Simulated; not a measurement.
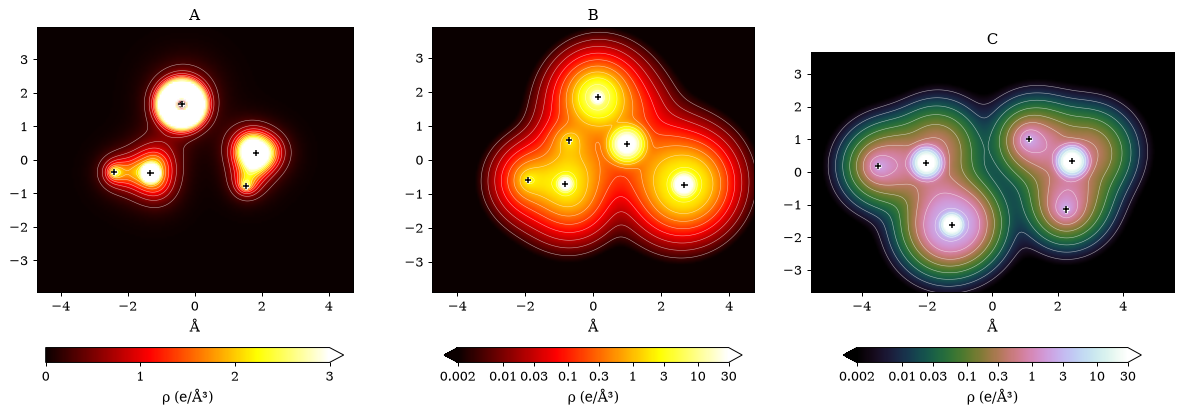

The electron density of 3 systems, each on a plane through atoms (crosses mark nuclei in the plane).

Method: RKS PBE0-D4/def2-TZVPP.

System 1: CH4AlClO, the plane of atoms O3, Al1 and H4. A transition-state structure; geometry: PBE0-D4/def2-TZVP.

```yaml
atoms:
  - { symbol: Al, position_ang: [-0.8228, 0.9694, -0.1850] }
  - { symbol: C, position_ang: [0.5729, -0.6465, 0.1540] }
  - { symbol: O, position_ang: [-1.3611, 0.2518, -1.5350] }
  - { symbol: H, position_ang: [-0.2667, -0.5104, -0.8101] }
  - { symbol: Cl, position_ang: [-0.6967, 2.4152, 1.2936] }
  - { symbol: H, position_ang: [0.2179, -0.8744, 1.1634] }
  - { symbol: H, position_ang: [1.4612, -0.0096, 0.2005] }
  - { symbol: H, position_ang: [0.8951, -1.5956, -0.2813] }
```

System 2: ClH3Si···SiH4, the plane of atoms H2, Si6 and H8. The product side of a reaction path; geometry: PBE0-D4/def2-TZVP.

```
atom    x (Å)    y (Å)    z (Å)
  Si  -0.1475   1.2804  -1.8531
   H  -0.5605  -0.8914   0.4935
   H   0.0736  -0.1207  -2.2770
   H  -1.4244   1.4042  -1.1143
   H  -0.1406   2.1826  -3.0276
  Si   0.0538  -1.3148   1.7777
  Cl   1.3878   1.8377  -0.6072
   H   1.1907  -0.4215   2.1070
   H   0.5356  -2.7134   1.6485
   H  -0.9685  -1.2429   2.8524
```

System 3: CH3In···NH3, the plane of atoms In1, C4 and H9. The product side of a reaction path; geometry: PBE0-D4/def2-TZVP; core potentials replace the inner electrons of In.

```yaml
atoms:
  - { symbol: In, position_ang: [-1.0793, -1.0273, -1.1342] }
  - { symbol: N, position_ang: [-0.1797, -0.8695, 1.3720] }
  - { symbol: H, position_ang: [0.4230, -0.0549, 1.3962] }
  - { symbol: C, position_ang: [0.1779, 0.8436, -1.3201] }
  - { symbol: H, position_ang: [0.3633, -1.6750, 1.6594] }
  - { symbol: H, position_ang: [-0.9152, -0.7397, 2.0565] }
  - { symbol: H, position_ang: [1.2269, 0.6330, -1.0741] }
  - { symbol: H, position_ang: [-0.1744, 1.6195, -0.6280] }
  - { symbol: H, position_ang: [0.1576, 1.2703, -2.3277] }
```

Question: Match each panel to its system.

Answer: Panel A is system 3, CH3In···NH3: the plane holds In, N, H and C. In1···N2 (2.67 Å): the density falls to about 0.2 e/Å³ on the way. Panel B is system 1, CH4AlClO: the plane holds Al, C, O, H and Cl. Al–O (1.62 Å): the density is about 1.1 e/Å³ at the midpoint. Panel C is system 2, ClH3Si···SiH4: the plane holds Si, H and Cl. Si1···H2 (3.22 Å): the density falls to about 0.03 e/Å³ on the way; a weak contact between the two molecules.

Timing: 3 timed runs behind this (PBE0-D4/def2-TZVPP; inputs of 8 to 10 atoms) took 1.8 to 3.1 s of wall time each, on 4 threads of Arm Neoverse V1 or Arm Neoverse V2. Launch command: `dft run in.yaml --threads 4 --pin off --events-out ev --progress --plain --max-ram 9574MiB`. The hosts were shared, so the times are rough. The program was a development build.
